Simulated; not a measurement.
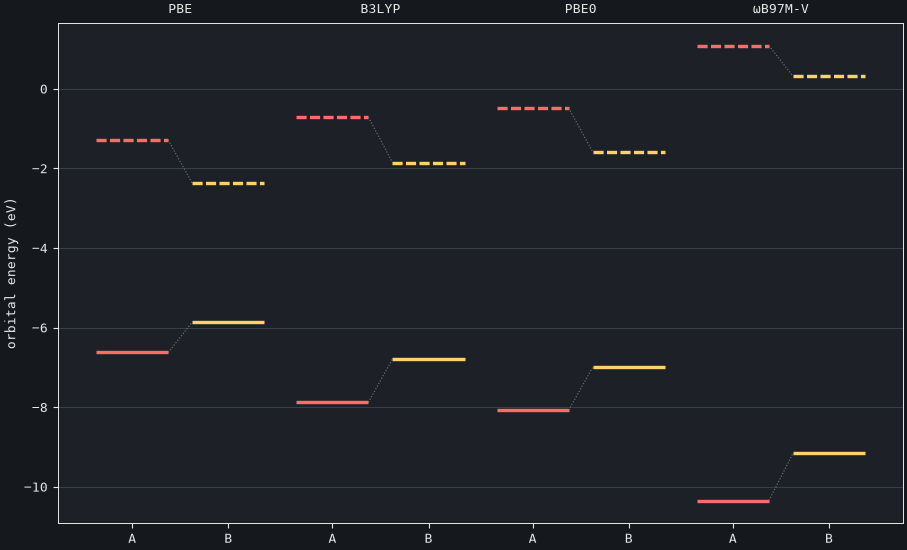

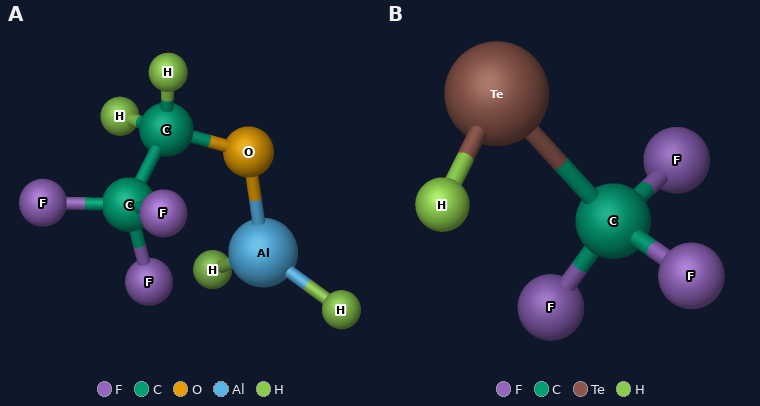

One change: A, C₂H₄AlF₃O (SMILES FC(F)(F)C[O][AlH2]), becomes B, CHF₃Te (SMILES FC(F)(F)[TeH]). CH₄AlO (bound through C) on C is replaced by TeH. HOMO (solid) and LUMO (dashed) computed in def2-TZVPP at PBE0-D4/def2-TZVP geometries, both minima by their frequencies, gas phase. Empty levels above zero depend strongly on the basis.

**What does the change do to HOMO and LUMO?**

PBE: the HOMO rises by 0.77 eV, the LUMO falls by 1.09 eV, and the separation goes from 5.34 to 3.48 eV. B3LYP: the HOMO rises by 1.09 eV, the LUMO falls by 1.14 eV, and the separation goes from 7.16 to 4.93 eV. PBE0: the HOMO rises by 1.07 eV, the LUMO falls by 1.10 eV, and the separation goes from 7.59 to 5.41 eV. ωB97M-V: the HOMO rises by 1.19 eV, the LUMO falls by 0.76 eV, and the separation goes from 11.43 to 9.48 eV.

**Do the functionals agree on the effect?**

They agree on the direction for both levels; the HOMO shift lies between 0.77 and 1.19 eV and the LUMO shift between −1.14 and −0.76 eV, while the separations themselves differ by up to 6.1 eV between functionals.

Known limits of this run: core potentials past krypton; spin-orbit coupling is left out, and with Te it can shift these values; one conformer of each flexible molecule.
